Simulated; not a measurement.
# The band structure of 2H-ZrCl₂ 4 layers, 2H (AA') in an electric field

2H-ZrCl₂ 4 layers, 2H (AA'), a = 3.375 Å in the plane. Calculated with the PBE functional (a plane-wave cutoff of 420 eV and 18 × 18 × 1 k-points). The field stands at right angles to the layer. Each panel has its zero at its own valence-band top.

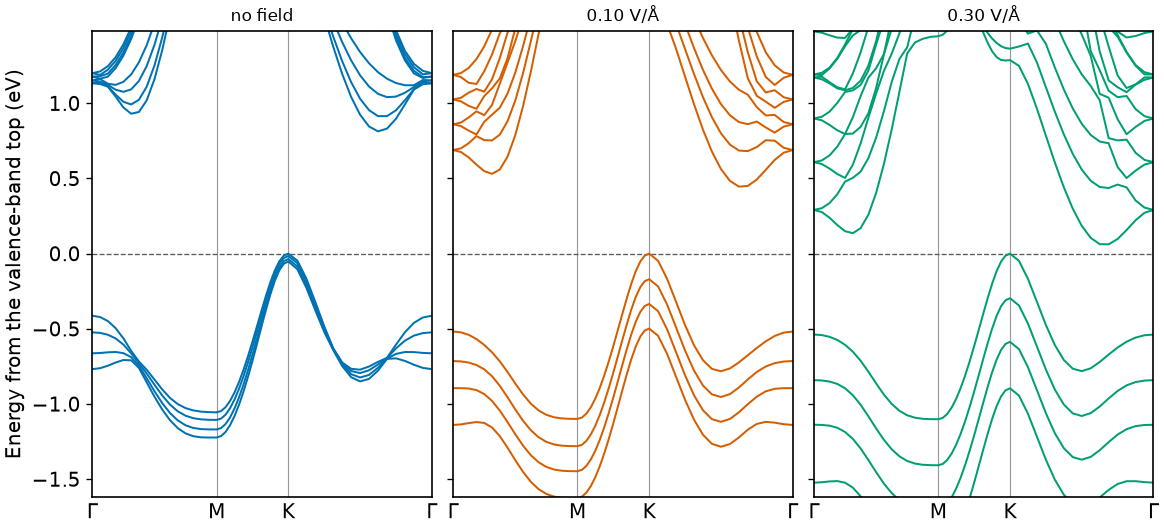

| field | gap on the path (eV) | smallest vertical gap (eV) | valence top | conduction bottom |
| --- | --- | --- | --- | --- |
| no field | 0.81 | 1.50 | K | between Γ and K (about 37 % of the way from Γ) |
| 0.10 V/Å | 0.45 | 1.12 | K | between Γ and K (about 37 % of the way from Γ) |
| 0.30 V/Å | 0.06 | 0.72 | K | between Γ and K (about 31 % of the way from Γ) |

The gap on this path is largest with no field, 0.81 eV, and smallest with 0.30 V/Å, 0.06 eV. Gaps from PBE tend to fall short of measured ones, often by a third or more.

Measured cost of the runs behind these results (PBE-D3(BJ), ZrCl2, 12 atoms, k-mesh 18×18×1, cutoff 420 eV), all on 4 threads of Arm Neoverse V2, shared host:

| run | runs | wall time |
| --- | --- | --- |
| SCF, bands and DOS | 1 | 44 s |
| SCF and bands | 2 | 44 to 51 s each |
